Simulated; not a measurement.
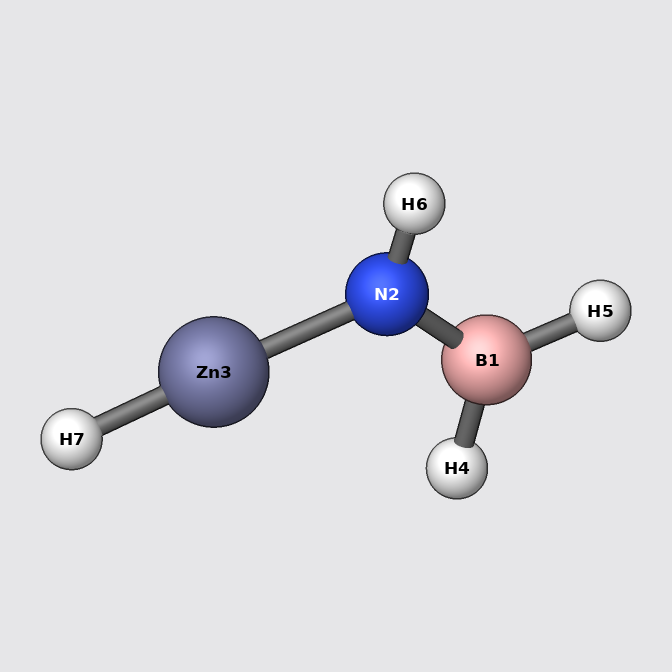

The questions are on Mulliken charges. The geometry was computed by an optimisation with PBE0-D4/def2-TZVP. No frequency run is at hand to confirm it as a minimum. Method: RKS PBE0-D4/def2-TZVP.

Which atom carries the highest charge (most positive or least negative)?

Zn3 (0.27 e).

And the lowest?

N2 (−0.37 e).

List the Mulliken charges.

```
atom  value (e)
  B1      −0.06
  N2      −0.37
 Zn3       0.27
  H4      −0.03
  H5      −0.01
  H6       0.23
  H7      −0.03
```

Mulliken values depend strongly on the basis set and can even reverse the polarity of a bond.

Time and hardware: the PBE0-D4/def2-TZVP relaxation behind this (7 atoms in its input) took 26 s of wall time on 2 threads of Arm Neoverse V1. The host was shared, so the time is rough. The program was a development build.
